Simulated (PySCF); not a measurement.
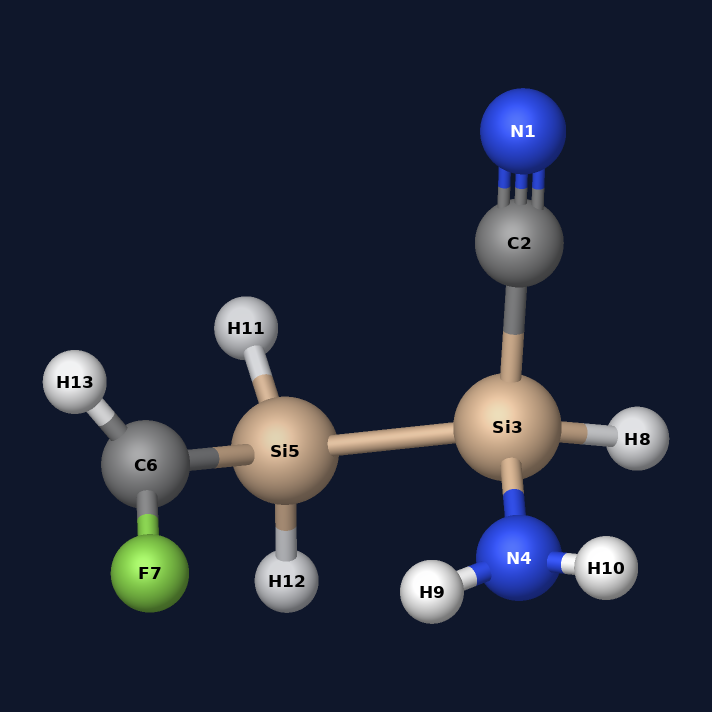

The species is neutral and a spin doublet. The computed structure is the end point of a GFN2-xTB optimisation. No frequency run is at hand to confirm it as a minimum. Computed with UKS B3LYP, pcH-1 on C F H N Si, non-relativistic (PySCF 2.14.0). Fermi-contact and spin-dipolar terms alone, no spin-orbit part.

**Which nucleus has the largest dipolar (anisotropic) hyperfine coupling?**

19F at F7: principal values −274.9, −240.9, 515.8 MHz.

List the isotropic and dipolar parts for the nuclei with the largest dipolar parts, one of each equivalent set.

```csv
atom,isotope,a_iso (MHz),dipolar part (MHz)
F7,19F,149.7,"−274.9, −240.9, 515.8"
C6,13C,115.8,"−78.5, −75.2, 153.7"
H13,1H,−55.1,"−35.2, −1.9, 37.1"
Si3,29Si,−76.3,"−13.1, 6.3, 6.8"
H11,1H,−0.9,"−3.6, −2.7, 6.3"
H12,1H,53.8,"−3.3, −2.2, 5.4"
H9,1H,−0.1,"−2.2, −1.6, 3.8"
Si5,29Si,42.2,"−2.8, −0.1, 2.9"
```

The geometry is semi-empirical. Around Si such bond lengths and angles can be off by a tenth of an ångström or more and by several degrees, and values that hang on the shape move with them.

The PySCF run behind this (13 atoms in its input) needed 75 s of wall time on one thread of Arm Neoverse V1, with a peak memory of 0.9 GiB. The host was shared with other jobs.
